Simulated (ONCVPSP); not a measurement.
**An ONCV potential for lead, from input to tests**

Task: generate the file, and judge it by its errors in other configurations, its logarithmic derivatives, its ghosts and its cutoff.

The numbers are computed with ONCVPSP 4.0.1 (PBE, fully relativistic, spin-unpolarised reference atom).

## Step 1: The design

The settings as typed:

```json
{
  "element": "lead (Pb, Z = 82)",
  "type": "optimised norm-conserving Vanderbilt (ONCV)",
  "frozen core": "[Xe] 4f14",
  "valence charge": "14",
  "reference configuration": "5d10 6s2 6p1 (charge +1)",
  "partial waves": "6s: rc 2.05 bohr, ncon 4, nbas 7, qcut 3 1/bohr, 2 projectors, debl 3.7 Ha; 6p: rc 2.70 bohr, ncon 3, nbas 6, qcut 2.8 1/bohr, 2 projectors, debl 0.9 Ha; 5d: rc 1.85 bohr, ncon 5, nbas 10, qcut 7.7 1/bohr, 2 projectors, debl 3.1 Ha",
  "local potential": "polynomial inside 1.75 bohr (lpopt 5, dvloc0 1 Ha)",
  "core correction": "Teter function fitted to the true core (icmod 2), fcfact 0.35"
}
```

The nodes and maxima of the atom's own shells, from an earlier all-electron run, set the scale for the radii.

All-electron outer shells of the reference configuration (PBE, scalar-relativistic, ld1.x):

```
shell  level (eV)  outermost node (bohr)  outermost maximum (bohr)
   4f     -140.60                      –                      0.35
   5p      -93.54                   0.49                      0.88
   5d      -28.85                   0.52                      1.07
   6s      -19.23                   1.01                      1.95
   6p       -9.86                   1.18                      2.50
```

## Step 2: Generation

Contents of Pb.dat:

```
# ATOM AND REFERENCE CONFIGURATION
# atsym  z   nc   nv     iexc    psfile
  Pb 82.00   12    3        4      upf
#
#   n    l    f
    1    0    2.00
    2    0    2.00
    2    1    6.00
    3    0    2.00
    3    1    6.00
    3    2   10.00
    4    0    2.00
    4    1    6.00
    4    2   10.00
    4    3   14.00
    5    0    2.00
    5    1    6.00
    5    2   10.00
    6    0    2.00
    6    1    1.00
#
# PSEUDOPOTENTIAL AND OPTIMIZATION
# lmax
    2
#
#   l,   rc,      ep,       ncon, nbas, qcut
    0    2.05    0.00    4    7    3.00
    1    2.70    0.00    3    6    2.80
    2    1.85    0.00    5   10    7.70
#
# LOCAL POTENTIAL
# lloc, lpopt,  rc(5),   dvloc0
    4    5    1.75    1.00
#
# VANDERBILT-KLEINMAN-BYLANDER PROJECTORs
# l, nproj, debl
    0    2    3.70
    1    2    0.90
    2    2    3.10
#
# MODEL CORE CHARGE
# icmod, fcfact, rcfact
    2    0.35    1.10
#
# LOG DERIVATIVE ANALYSIS
# epsh1, epsh2, depsh
   -3.00    5.00    0.02
#
# OUTPUT GRID
# rlmax, drl
    6.00    0.01
#
# TEST CONFIGURATIONS
# ncnf
    4
# nvcnf
#   n    l    f
    3
    5    2   10.00
    6    0    2.00
    6    1    2.00
#
    3
    5    2   10.00
    6    0    2.00
    6    1    0.00
#
    3
    5    2   10.00
    6    0    1.00
    6    1    0.00
#
    3
    5    2   10.00
    6    0    1.00
    6    1    2.00
#
```

On the command line:

```console
$ oncvpspr.x < Pb.dat > Pb.out
```

What the program wrote to Pb.out (without the consistency checks and plot data):

```text
ONCVPSP  (Optimized Norm-Conservinng Vanderbilt PSeudopotential)
relativistic version 4.0.1

#   n    l    f        energy (Ha)
    1    0    2.00    -3.2335447D+03
    2    0    2.00    -5.7806557D+02
    2    1    6.00    -4.7458155D+02    -5.5506112D+02
    3    0    2.00    -1.3896021D+02
    3    1    6.00    -1.1064066D+02    -1.2859757D+02
    3    2   10.00    -8.9824551D+01    -9.3644702D+01
    4    0    2.00    -3.1677659D+01
    4    1    6.00    -2.2799874D+01    -2.7195241D+01
    4    2   10.00    -1.4689292D+01    -1.5509403D+01
    4    3   14.00    -5.0681499D+00    -5.2530228D+00
    5    0    2.00    -5.5644248D+00
    5    1    6.00    -3.2159363D+00    -4.0368127D+00
    5    2   10.00    -1.0204389D+00    -1.1157137D+00
    6    0    2.00    -7.0535193D-01
    6    1    1.00    -3.4451529D-01    -4.1253901D-01

Reference configufation results
  iterations    20
  all-electron total energy (Ha)   -2.09283180D+04

Begin loop to  construct optimized pseudo wave functions
and semi-local pseudopoentials for all angular momenta

   Wellstate for l =  0  n =  8 kap= -1
     eigenvalue =   2.9946
     asymptotic potential =   3.4946
     half-point radius =  3.2048

Calculating optimized projector #   1

 for l=   0

    Fraction of norm inside rc  0.439900
    Optimizing pswf for qcut=   2.99 a_B^-1,  ecut=   4.47 Ha
    Residual kinetic energy error=  9.45D-03 Ha

    Energy error per electron        Cutoff
         Ha          eV             Ha
         0.01000     0.27211        4.41
         0.00100     0.02721       19.15
         0.00010     0.00272       26.74
         0.00001     0.00027       31.01

Calculating optimized projector #   2

 for l=   0

    Fraction of norm inside rc  0.102697
    Optimizing pswf for qcut=   2.99 a_B^-1,  ecut=   4.47 Ha
    Residual kinetic energy error=  2.65D-01 Ha

    Energy error per electron        Cutoff
         Ha          eV             Ha
         0.01000     0.27211       13.12
         0.00100     0.02721       29.82
         0.00010     0.00272       36.07
         0.00001     0.00027       40.06

   Wellstate for l =  1  n =  7 kap= -2
     eigenvalue =   0.5555
     asymptotic potential =   1.0555
     half-point radius =  4.2900

Calculating optimized projector #   1

 for l=   1

    Fraction of norm inside rc  0.401090
    Optimizing pswf for qcut=   2.80 a_B^-1,  ecut=   3.91 Ha
    Residual kinetic energy error=  7.86D-04 Ha

    Energy error per electron        Cutoff
         Ha          eV             Ha
         0.01000     0.27211        1.16
         0.00100     0.02721        3.72
         0.00010     0.00272       13.40
         0.00001     0.00027       23.22

Calculating optimized projector #   2

 for l=   1

    Fraction of norm inside rc  0.254711
    Optimizing pswf for qcut=   2.80 a_B^-1,  ecut=   3.91 Ha
    Residual kinetic energy error=  5.72D-03 Ha

    Energy error per electron        Cutoff
         Ha          eV             Ha
         0.01000     0.27211        3.39
         0.00100     0.02721        5.68
         0.00010     0.00272       13.95
         0.00001     0.00027       22.19

   Wellstate for l =  1  n =  7 kap=  1
     eigenvalue =   0.4875

Calculating optimized projector #   1

 for l=   1

    Fraction of norm inside rc  0.534110
    Optimizing pswf for qcut=   2.80 a_B^-1,  ecut=   3.91 Ha
    Residual kinetic energy error=  6.32D-04 Ha

    Energy error per electron        Cutoff
         Ha          eV             Ha
         0.01000     0.27211        1.44
         0.00100     0.02721        3.08
         0.00010     0.00272       13.69
         0.00001     0.00027       24.09

Calculating optimized projector #   2

 for l=   1

    Fraction of norm inside rc  0.248157
    Optimizing pswf for qcut=   2.80 a_B^-1,  ecut=   3.91 Ha
    Residual kinetic energy error=  4.23D-03 Ha

    Energy error per electron        Cutoff
         Ha          eV             Ha
         0.01000     0.27211        2.92
         0.00100     0.02721        5.33
         0.00010     0.00272       15.18
         0.00001     0.00027       19.59

   Wellstate for l =  2  n =  7 kap= -3
     eigenvalue =   2.0796
     asymptotic potential =   2.5796
     half-point radius =  3.3323

Calculating optimized projector #   1

 for l=   2

    Fraction of norm inside rc  0.859602
    Optimizing pswf for qcut=   7.70 a_B^-1,  ecut=  29.66 Ha
    Residual kinetic energy error=  1.02D-05 Ha

    Energy error per electron        Cutoff
         Ha          eV             Ha
         0.01000     0.27211       18.74
         0.00100     0.02721       23.00
         0.00010     0.00272       26.43
         0.00001     0.00027       30.86

Calculating optimized projector #   2

 for l=   2

    Fraction of norm inside rc  0.121356
    Optimizing pswf for qcut=   7.70 a_B^-1,  ecut=  29.66 Ha
    Residual kinetic energy error=  1.58D-05 Ha

    Energy error per electron        Cutoff
         Ha          eV             Ha
         0.01000     0.27211       18.29
         0.00100     0.02721       22.94
         0.00010     0.00272       26.82
         0.00001     0.00027       31.15

   Wellstate for l =  2  n =  7 kap=  2
     eigenvalue =   1.9843

Calculating optimized projector #   1

 for l=   2

    Fraction of norm inside rc  0.881629
    Optimizing pswf for qcut=   7.70 a_B^-1,  ecut=  29.66 Ha
    Residual kinetic energy error=  1.71D-05 Ha

    Energy error per electron        Cutoff
         Ha          eV             Ha
         0.01000     0.27211       19.40
         0.00100     0.02721       23.68
         0.00010     0.00272       27.04
         0.00001     0.00027       34.45

Calculating optimized projector #   2

 for l=   2

    Fraction of norm inside rc  0.129398
    Optimizing pswf for qcut=   7.70 a_B^-1,  ecut=  29.66 Ha
    Residual kinetic energy error=  2.87D-05 Ha

    Energy error per electron        Cutoff
         Ha          eV             Ha
         0.01000     0.27211       18.94
         0.00100     0.02721       23.74
         0.00010     0.00272       27.65
         0.00001     0.00027       37.35

Construct Vanderbilt / Kleinmman-Bylander projectors

B matrix Hermiticity error, ll=  0  kap= -1
   1   2   -3.2681D-04

  Orthonormal projector coefficients  8.2206E+00  1.3478E+00

B matrix Hermiticity error, ll=  1  kap= -2
   1   2    5.7167D-05

  Orthonormal projector coefficients  3.4379E+00  5.1819E-01

B matrix Hermiticity error, ll=  1  kap=  1
   1   2    6.5761D-05

  Orthonormal projector coefficients  3.4119E+00  5.8261E-01

B matrix Hermiticity error, ll=  2  kap= -3
   1   2   -4.2957D-04

  Orthonormal projector coefficients -2.5228E+00 -5.3616E-01

B matrix Hermiticity error, ll=  2  kap=  2
   1   2   -4.5884D-04

  Orthonormal projector coefficients -2.8604E+00 -6.6683E-01

 Orthonormal scalar projector coefficients, l =  1
  3.4124E+00  5.4838E-01  6.6953E-03  1.4062E-03

 Orthonormal spin-orbit projector coefficients, l =  1
 -3.4684E-01  3.0194E-01  3.7312E-02 -1.8035E-02

 Orthonormal scalar projector coefficients, l =  2
 -2.6565E+00 -5.8928E-01 -4.2634E-04 -2.6963E-05

 Orthonormal spin-orbit projector coefficients, l =  2
[... 44 lines left out ...]

   2  -3   1.8599165   1.9163876  -1.0204389  -0.0000075   1.0001684   1.0001867
   2   2   1.8599165   1.9163876  -1.1157137  -0.0000031   1.0001875   1.0001865
   2  -3   1.8599165   1.9163876   2.0795611   0.0000571   1.0002073   1.0002073
   2   2   1.8599165   1.9163876   2.0572206   0.0000610   1.0001999   1.0001999

Diagnostic tests using Vanderbilt-Kleinman-Bylander pseudopotentials
  relativistic with scalar and spin-orbit non-local projectors

   l  kap   rcore       rmatch      e in        delta e    norm test   slope test

   0  -1   2.0590132   2.1215293  -0.7053519  -0.0000027   1.0000324   1.0000505
   0  -1   2.0590132   2.1215293   2.9946481   0.0000573   1.0001011   1.0001011

   1  -2   2.7112292   2.7935480  -0.3445153  -0.0000656   0.9999589   0.9981584
   1   1   2.7112292   2.7935480  -0.4125390  -0.0000786   1.0000032   0.9993666
   1  -2   2.7112292   2.7935480   0.5554847  -0.0000874   1.0001205   1.0001205
   1   1   2.7112292   2.7935480   0.4778114  -0.0000595   1.0001095   1.0001095

   2  -3   1.8599165   1.9163876  -1.0204389   0.0000265   1.0001742   1.0002202
   2   2   1.8599165   1.9163876  -1.1157137   0.0000295   1.0001949   1.0002171
   2  -3   1.8599165   1.9163876   2.0795611   0.0000810   1.0001973   1.0001973
   2   2   1.8599165   1.9163876   2.0572206   0.0000894   1.0001901   1.0001901

Ghost test for J = L + 1/2

 Testing for bound ghosts
   n   l    E NL Schr. Eq   E Basis Diag.   E Cutoff

   1   0       -0.705355       -0.704492     44.10

   2   1       -0.344493       -0.343383     20.92

   3   2       -1.020446       -1.020406    160.60

 Testing for highly-localized positive-energy ghosts
       l    <radius>/rc     E Basis Diag.   E Cutoff

       0        0.984746        1.931461     44.10  WARNING - GHOST(+)

       0        0.983606        2.049712     44.10  WARNING - GHOST(+)

Ghost test for J = L - 1/2

 Testing for bound ghosts
   n   l    E NL Schr. Eq   E Basis Diag.   E Cutoff

   1   0       -0.705355       -0.704492     44.10

   2   1       -0.412512       -0.412134     20.92

   3   2       -1.115717       -1.115693    160.60

 Testing for highly-localized positive-energy ghosts
       l    <radius>/rc     E Basis Diag.   E Cutoff

       0        0.984746        1.931461     44.10  WARNING - GHOST(+)

       0        0.983606        2.049712     44.10  WARNING - GHOST(+)

       1        0.740501        2.471728     20.92  WARNING - GHOST(+)

Test configuration 0

   n   l kap    f        eae           eps        diff
   1   0  -1  2.0000-3233.54472680
   2   0  -1  2.0000 -578.06557022
   2   1  -2  4.0000 -474.58155350
   2   1   1  2.0000 -555.06112378
   3   0  -1  2.0000 -138.96020686
   3   1  -2  4.0000 -110.64065949
   3   1   1  2.0000 -128.59756568
   3   2  -3  6.0000  -89.82455071
   3   2   2  4.0000  -93.64470225
   4   0  -1  2.0000  -31.67765861
   4   1  -2  4.0000  -22.79987406
   4   1   1  2.0000  -27.19524133
   4   2  -3  6.0000  -14.68929212
   4   2   2  4.0000  -15.50940254
   4   3  -4  8.0000   -5.06814988
   4   3   3  6.0000   -5.25302279
   5   0  -1  2.0000   -5.56442480
   5   1  -2  4.0000   -3.21593631
   5   1   1  2.0000   -4.03681268
   5   2  -3  6.0000   -1.02043892   -1.02044639   -7.48E-06
   5   2   2  4.0000   -1.11571372   -1.11571677   -3.05E-06
   6   0  -1  2.0000   -0.70535193   -0.70535459   -2.66E-06
   6   1  -2  0.6667   -0.34451529   -0.34449330    2.20E-05
   6   1   1  0.3333   -0.41253901   -0.41251211    2.69E-05

    Total energies and differences
      AE_ref= -2.09283180E+04  AE_tst= -2.09283180E+04  dif=  0.00E+00
      PS_ref= -6.02818844E+01  PS_tst= -6.02818844E+01  dif=  7.11E-15
      PSP excitation error= -7.11E-15

Test configuration 1

   n   l kap    f        eae           eps        diff
   1   0  -1  2.0000-3233.25864705
   2   0  -1  2.0000 -577.78055701
   2   1  -2  4.0000 -474.29649308
   2   1   1  2.0000 -554.77593486
   3   0  -1  2.0000 -138.67541987
   3   1  -2  4.0000 -110.35586917
   3   1   1  2.0000 -128.31275636
   3   2  -3  6.0000  -89.53980432
   3   2   2  4.0000  -93.35995151
   4   0  -1  2.0000  -31.39295619
   4   1  -2  4.0000  -22.51518723
   4   1   1  2.0000  -26.91053785
   4   2  -3  6.0000  -14.40463661
   4   2   2  4.0000  -15.22473930
   4   3  -4  8.0000   -4.78352651
   4   3   3  6.0000   -4.96839570
   5   0  -1  2.0000   -5.28000292
   5   1  -2  4.0000   -2.93132325
   5   1   1  2.0000   -3.75230603
   5   2  -3  6.0000   -0.73721671   -0.73762781   -4.11E-04
   5   2   2  4.0000   -0.83210943   -0.83257568   -4.66E-04
   6   0  -1  2.0000   -0.44049721   -0.44038364    1.14E-04
   6   1  -2  1.3333   -0.11459955   -0.11458077    1.88E-05
   6   1   1  0.6667   -0.16833989   -0.16825542    8.45E-05

    Total energies and differences
      AE_ref= -2.09283180E+04  AE_tst= -2.09285642E+04  dif= -2.46E-01
      PS_ref= -6.02818844E+01  PS_tst= -6.05279987E+01  dif= -2.46E-01
      PSP excitation error= -5.04E-05

Test configuration 2

   n   l kap    f        eae           eps        diff
   1   0  -1  2.0000-3233.88352315
   2   0  -1  2.0000 -578.40222578
   2   1  -2  4.0000 -474.91829729
   2   1   1  2.0000 -555.39812362
   3   0  -1  2.0000 -139.29634715
   3   1  -2  4.0000 -110.97680243
   3   1   1  2.0000 -128.93375457
   3   2  -3  6.0000  -90.16062050
   3   2   2  4.0000  -93.98078345
   4   0  -1  2.0000  -32.01354517
   4   1  -2  4.0000  -23.13571015
   4   1   1  2.0000  -27.53112843
   4   2  -3  6.0000  -15.02505558
   4   2   2  4.0000  -15.84518757
   4   3  -4  8.0000   -5.40382776
   4   3   3  6.0000   -5.58871205
   5   0  -1  2.0000   -5.89935228
   5   1  -2  4.0000   -3.55087706
   5   1   1  2.0000   -4.37177459
   5   2  -3  6.0000   -1.35205134   -1.35171591    3.35E-04
   5   2   2  4.0000   -1.44807238   -1.44762629    4.46E-04
   6   0  -1  2.0000   -1.00812234   -1.00862726   -5.05E-04
   6   1  -2  0.0000   -0.60983840   -0.60983840    0.00E+00
   6   1   1  0.0000   -0.69282913   -0.69282913    0.00E+00

    Total energies and differences
      AE_ref= -2.09283180E+04  AE_tst= -2.09278181E+04  dif=  5.00E-01
      PS_ref= -6.02818844E+01  PS_tst= -5.97817698E+01  dif=  5.00E-01
      PSP excitation error= -1.30E-04

Test configuration 3

   n   l kap    f        eae           eps        diff
   1   0  -1  2.0000-3234.32830004
   2   0  -1  2.0000 -578.84189376
   2   1  -2  4.0000 -475.35796284
   2   1   1  2.0000 -555.83825672
   3   0  -1  2.0000 -139.73557115
   3   1  -2  4.0000 -111.41601204
   3   1   1  2.0000 -129.37302420
   3   2  -3  6.0000  -90.59963660
   3   2   2  4.0000  -94.41980074
   4   0  -1  2.0000  -32.45244215
   4   1  -2  4.0000  -23.57442860
   4   1   1  2.0000  -27.96999859
   4   2  -3  6.0000  -15.46356405
   4   2   2  4.0000  -16.28375647
   4   3  -4  8.0000   -5.84215016
   4   3   3  6.0000   -6.02706446
   5   0  -1  2.0000   -6.33575716
   5   1  -2  4.0000   -3.98607953
   5   1   1  2.0000   -4.80782465
   5   2  -3  6.0000   -1.77662868   -1.77494086    1.69E-03
   5   2   2  4.0000   -1.87455493   -1.87257099    1.98E-03
   6   0  -1  1.0000   -1.37694797   -1.37783560   -8.88E-04
   6   1  -2  0.0000   -0.93222998   -0.93222998    0.00E+00
   6   1   1  0.0000   -1.03356406   -1.03356406    0.00E+00

    Total energies and differences
      AE_ref= -2.09283180E+04  AE_tst= -2.09266271E+04  dif=  1.69E+00
      PS_ref= -6.02818844E+01  PS_tst= -5.85901566E+01  dif=  1.69E+00
      PSP excitation error= -8.06E-04

Test configuration 4

   n   l kap    f        eae           eps        diff
   1   0  -1  2.0000-3233.61287026
   2   0  -1  2.0000 -578.13190478
   2   1  -2  4.0000 -474.64778261
   2   1   1  2.0000 -555.12744243
   3   0  -1  2.0000 -139.02694881
   3   1  -2  4.0000 -110.70739359
   3   1   1  2.0000 -128.66427783
   3   2  -3  6.0000  -89.89117592
   3   2   2  4.0000  -93.71130791
   4   0  -1  2.0000  -31.74459166
   4   1  -2  4.0000  -22.86674358
   4   1   1  2.0000  -27.26215222
   4   2  -3  6.0000  -14.75608282
   4   2   2  4.0000  -15.57620954
   4   3  -4  8.0000   -5.13492432
   4   3   3  6.0000   -5.31980256
   5   0  -1  2.0000   -5.63108986
   5   1  -2  4.0000   -3.28213377
   5   1   1  2.0000   -4.10335382
   5   2  -3  6.0000   -1.08181548   -1.08060269    1.21E-03
   5   2   2  4.0000   -1.17791953   -1.17664695    1.27E-03
   6   0  -1  1.0000   -0.74665481   -0.74617829    4.77E-04
   6   1  -2  1.3333   -0.37351481   -0.37348747    2.73E-05
   6   1   1  0.6667   -0.44598587   -0.44619463   -2.09E-04

    Total energies and differences
      AE_ref= -2.09283180E+04  AE_tst= -2.09279744E+04  dif=  3.44E-01
      PS_ref= -6.02818844E+01  PS_tst= -5.99384564E+01  dif=  3.43E-01
      PSP excitation error=  2.40E-04
```

Run time: 8.5 s. Hardware: 1 thread, shared host.

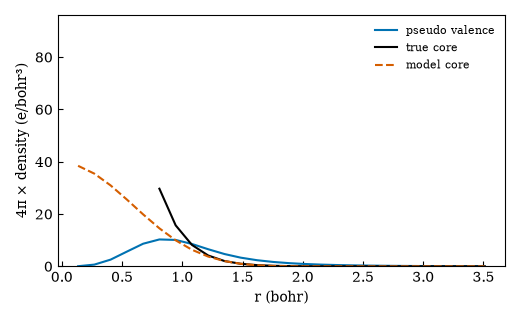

Valence density, true core and model core. The true core is left out near the nucleus, where the program caps it.

## Step 3: The configuration tests of the same run

Excitation and ionisation energies from 5d10 6s2 6p1, with the error of the potential.

| valence configuration | charge | ΔE all-electron (eV) | error AE − PS (meV) |
| --- | --- | --- | --- |
| 5d10 6s2 6p2 | 0 | -6.698 | -1.4 |
| 5d10 6s2 6p0 | +2 | 13.605 | -3.5 |
| 5d10 6s1 6p0 | +3 | 46.012 | -22 |
| 5d10 6s1 6p2 | +1 | 9.352 | +6.5 |

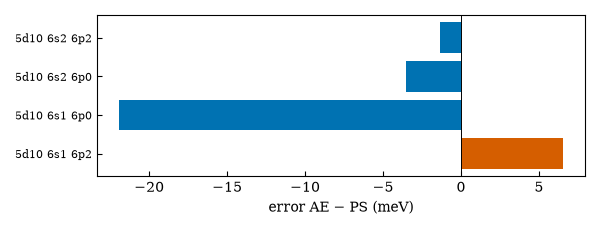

Error of the potential in each test configuration.

## Step 4: Logarithmic derivatives

Taken from the files of the generation run. The phase is arctan(r·R′/R) of the radial function R, unwrapped, with energies in Ha. A pole is an energy at which the radial function vanishes at the test radius. The pseudo phase is shifted by a multiple of π to meet the all-electron one at the reference energy. Levels narrower than the energy grid can be missing from the poles. The last column is the largest difference on the grid between −0.5 and +0.5 Ha.

```tsv
channel	radius (bohr)	reference (Ha)	poles AE	poles PS	window around the reference with phases within 0.05 rad (Ha)	largest difference near zero (rad)
s	2.08	-0.71	1.18	1.14, 2.01	below 1.9	0.002
p3/2	2.74	-0.34	0.66, 4.82	0.66, 2.07	below 1.6	0.000
p1/2	2.74	-0.41	0.35, 4.30	0.35, 2.46	below 1.5	0.000
d5/2	1.88	-1.02	-0.48	-0.48	the whole range	0.000
d3/2	1.88	-1.12	-0.63	-0.63	the whole range	0.000
```

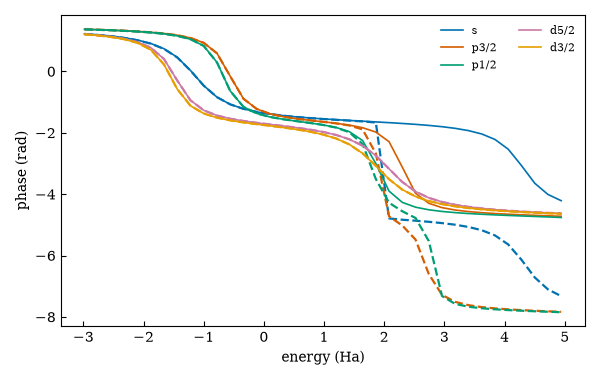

All-electron (solid) and pseudo (dashed) phases against energy.

## Step 5: Convergence and ghost test

From the same output: the cutoffs (Ha) at which the residual kinetic energy of the hardest occupied pseudo-wave falls to 1 and 0.1 mHa per electron are 24 Ha and 27 Ha.

The program's own ghost test: no bound ghost flagged; GHOST(+) flagged for s at 52.6 eV, s at 55.8 eV, p1/2 at 67.3 eV.

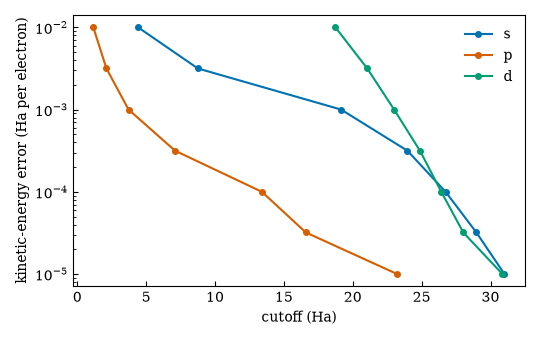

Convergence profile of the first projector's wave in each channel.

## Step 6: Outcome

| quantity | value |
| --- | --- |
| cutoffs for 1 and 0.1 mHa per electron, occupied waves | 24 Ha and 27 Ha |
| bound ghosts | none found |
| GHOST(+) flags | s at 53 eV, s at 56 eV, p1/2 at 67 eV |
| largest test error (AE − PS) | -22 meV, for 5d10 6s1 6p0 |
| largest phase difference near zero energy, channels read | 0.002 rad |
| rms error of d²Exc/dn², without and with the model core | 6.05 and 3.93 mHa |

In words: By total energies transferability is good: the largest error is 22 meV on 46.0 eV, for 5d10 6s1 6p0. The potential is of middling hardness: the looser tolerance needs 24 Ha. At the looser tolerance the 5d wave is the slowest; 6s needs 19 Ha. No bound ghost shows below the valence levels. Near zero energy the phases of the channels with partial waves agree within 0.002 rad. The program also flags highly localised states, GHOST(+) (s, p1/2). All of this concerns the isolated atom, not yet a solid.
